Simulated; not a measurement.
# Band gap in an electric field: 2H-MoSe₂ bilayer, 2H (AA')

Runs of 2H-MoSe₂ bilayer, 2H (AA'), by PBE; each point is a run of its own.

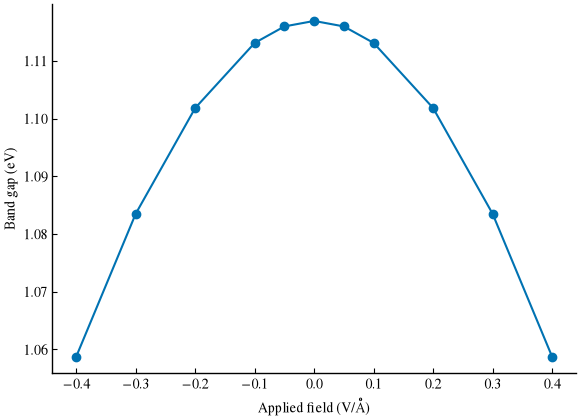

Without a field the gap is 1.12 eV; at -0.4 V/Å it is 1.06 eV.

| Applied field (V/Å) | Band gap (eV) |
| --- | --- |
| −0.4 | 1.06 |
| −0.3 | 1.08 |
| −0.2 | 1.10 |
| −0.1 | 1.11 |
| −0.05 | 1.12 |
| 0 | 1.12 |
| 0.05 | 1.12 |
| 0.1 | 1.11 |
| 0.2 | 1.10 |
| 0.3 | 1.08 |
| 0.4 | 1.06 |

Values given without a source come from calculations.

Wall times in the study that this comes from, which may hold more runs than are used here (PBE-D3(BJ), MoSe2, 6 atoms, k-mesh 18×18×1, cutoff 420 eV), all on 4 threads of Arm Neoverse V1, shared host:

| run | runs | wall time |
| --- | --- | --- |
| SCF, bands and DOS | 1 | 30 s |
| SCF and bands | 10 | 32 to 33 s each |
